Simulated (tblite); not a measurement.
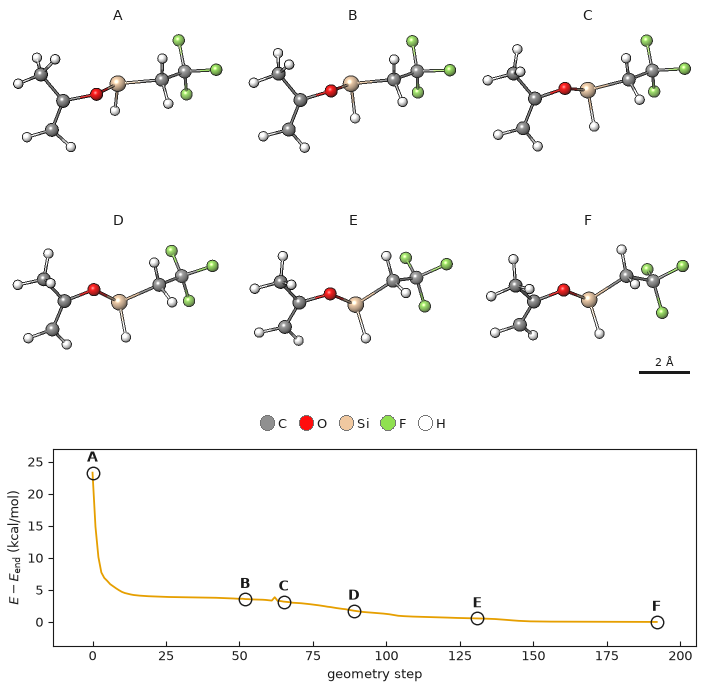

Frames of a relaxation of C5H8F3OSi (charge −1), marked on the history of the run. Style: ball-and-stick. Shown at a tilt.

Computed with GFN2-xTB geometry optimisation, gas phase in tblite 0.8.0. 

Question: Describe the path.

Answer: Over 192 geometry steps the energy falls by 23.3 kcal/mol. The atom that moves furthest after the best rigid fit is an H atom (1.49 Å). By element the largest moves are H 1.49 Å, F 1.19 Å, C 0.74 Å, O 0.54 Å, Si 0.53 Å. Among the contacts that change: C–O 1.385 → 1.309 Å, C–Si 1.879 → 1.947 Å, C–H 1.128 → 1.091 Å, C–H 1.097 → 1.073 Å. Bond angles that change, for instance: C–Si–H 109.4° → 97.4°, O–Si–C 104.9° → 93.3°, Si–C–H 105.7° → 115.8°. Among other motions, groups turn about C–O by about 70°, C–C by about 25°. From step 0 to 52: an H atom moves most (0.43 Å), energy −19.7 kcal/mol. From step 52 to 65: an H atom moves most (0.44 Å), energy −0.39 kcal/mol. From step 65 to 89: an H atom moves most (0.67 Å), energy −1.43 kcal/mol. From step 89 to 131: an H atom moves most (0.47 Å), energy −1.19 kcal/mol. From step 131 to 192: an F atom moves most (0.56 Å), energy −0.56 kcal/mol.

The GFN2-xTB geometry optimisation behind this (18 atoms in its input) needed 1.9 s (wall time) on one thread of AMD EPYC 7R43, with a peak memory of 0.18 GiB. The host was shared with other jobs, which can slow a run.
